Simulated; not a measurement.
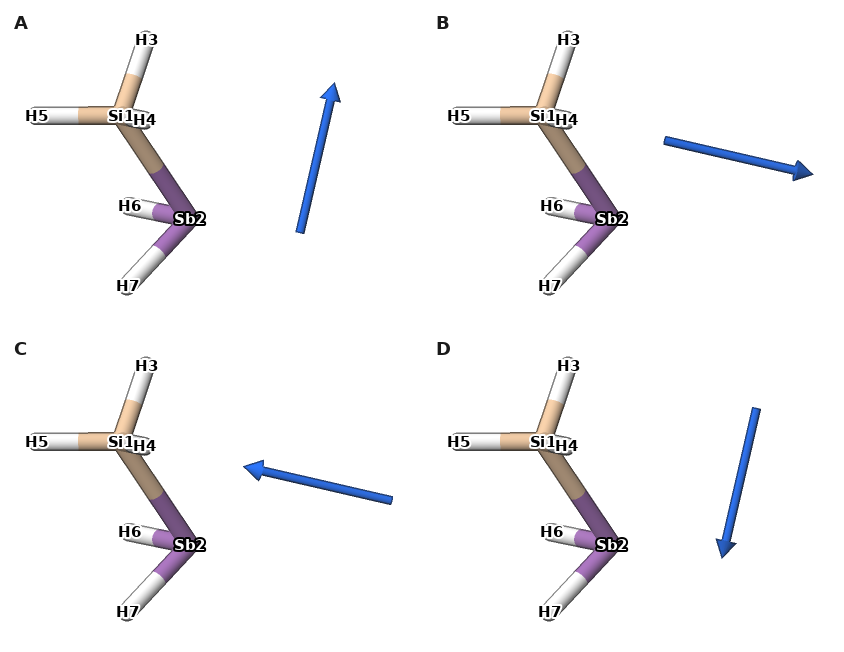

The same molecule four times, each with an arrow. Geometry: atoms displaced at random (about 0.015 Å) from a stationary point of GFN2-xTB. Method: RKS ωB97X-V/def2-TZVPP, core potentials on Sb.

Which arrow points along the dipole moment, from the negative to the positive end?

Answer. B. The dipole moment is 0.45 D; it points from the side of H5 to the side of Sb2 (the outermost atoms at the two ends).

Time and hardware: the wB97X-V/def2-TZVPP run behind this (7 atoms in its input) took 3.8 s of wall time on 4 threads (processor not recorded). The program was a development build.
